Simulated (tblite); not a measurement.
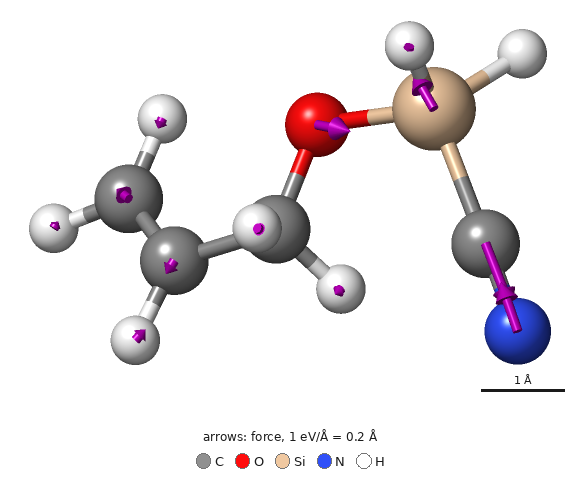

Starting geometry of C4H7NOSi with the computed forces as purple arrows. Style: ball-and-stick. Shown at a tilt.

These are results of GFN2-xTB geometry optimisation, gas phase in tblite, not measurements. 

What follows when this structure is relaxed?

It isn't relaxed: the largest force vector, on a C atom, is 4.45 eV/Å. The final displacements have little in common with the starting forces (cosine between the two patterns 0.14). After 111 geometry steps the energy has fallen by 75.0 kJ/mol. The atom that moves furthest after the best rigid fit is the N atom (1.20 Å). Largest moves by element: N 1.20 Å, H 0.87 Å, C 0.71 Å, O 0.68 Å, Si 0.10 Å. Among the contacts that change: O–Si 1.729 → 1.610 Å, C–Si 1.823 → 1.877 Å, C–O 1.427 → 1.397 Å, C–N 1.175 → 1.146 Å. Among the angles between lasting bonds that change: C–O–Si 103.0° → 132.9°, O–Si–H 111.8° → 100.6°, H–Si–H 109.3° → 118.0°. Among other motions, groups turn about O–Si by about 35°, C–O by about 20°. The run took 1.1 s on 1 thread of Arm Neoverse N1, with other jobs on the host.
